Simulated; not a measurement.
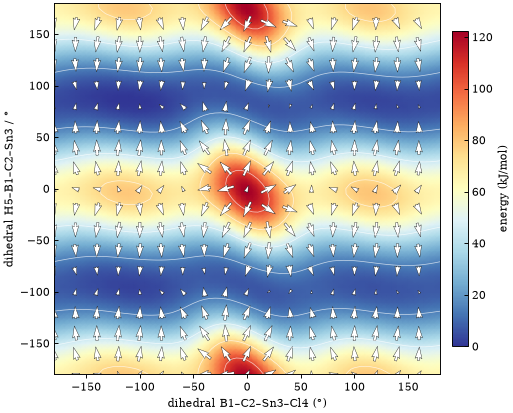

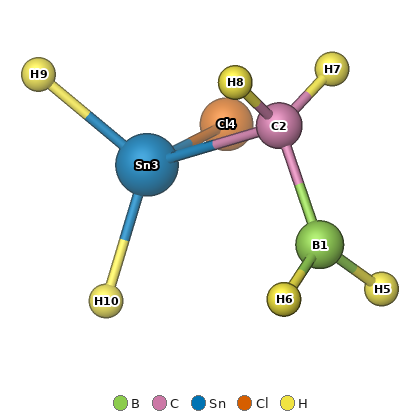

Energy landscape of CH₆BClSn, SMILES B[CH2][SnH2][Cl]. First axis: dihedral B1–C2–Sn3–Cl4. Second axis: dihedral H5–B1–C2–Sn3. Nothing is relaxed (all other coordinates rigid). The scan uses an 18 × 18 grid. Points are written as (first, second). Energies are in kJ/mol, from the relaxed molecule at the same level. Level of theory: RKS PBE0-D4/def2-SVP.

In the figure: a smooth colour map with a few white contour lines, arrows along the force (downhill), their lengths compressed. Between grid points the surface is interpolated. The second picture is the structure at the lowest point.

### What does the map say about the system?

The lowest grid point is at (−100°, 80°), 0.5 kJ/mol from the relaxed molecule at the same level. There are further wells near (−100°, −100°) (2.8 kJ/mol above the lowest at that grid point); (120°, −100°) (5 kJ/mol above the lowest at that grid point); (20°, −100°) (6 kJ/mol above the lowest at that grid point). The highest grid point, (0°, 0°), lies 122 kJ/mol above the lowest. Round the minimum the valley is somewhat tilted: raising dihedral B1–C2–Sn3–Cl4 shifts the best value of dihedral H5–B1–C2–Sn3 downwards (coupling k₁₂/√(k₁₁k₂₂) about 0.3).

The input of one point:

```yaml
crystal:
  periodic: [false, false, false]
  atoms:
    - { symbol: B, position_ang: [-1.099342, 1.127917, -0.113579] }
    - { symbol: C, position_ang: [-0.153362, 0.499063, 0.906588] }
    - { symbol: Sn, position_ang: [0.759817, -0.981174, -0.430598] }
    - { symbol: Cl, position_ang: [-0.362664, -2.993802, 0.071002] }
    - { symbol: H, position_ang: [-2.145716, 0.587403, -0.395263] }
    - { symbol: H, position_ang: [-0.770704, 2.117951, -0.730859] }
    - { symbol: H, position_ang: [-0.581192, -0.145711, 1.687453] }
    - { symbol: H, position_ang: [0.70046, 1.087628, 1.270671] }
    - { symbol: H, position_ang: [2.396109, -1.209654, 0.004599] }
    - { symbol: H, position_ang: [0.539492, -0.723773, -2.104204] }
basis:
  gaussian: { orbitals: def2-SVP }
hamiltonian:
  xc: pbe0
  dispersion: d4
output:
  forces: true
```

Each point was launched as `dft run input.yaml --threads 1 --pin off --max-ram 2560MiB --backend cpu --events-out ev --progress --plain --runs-dir out`. Time for the 324 points that were run: 28 min on 1 thread of Arm Neoverse V2, on a shared host.
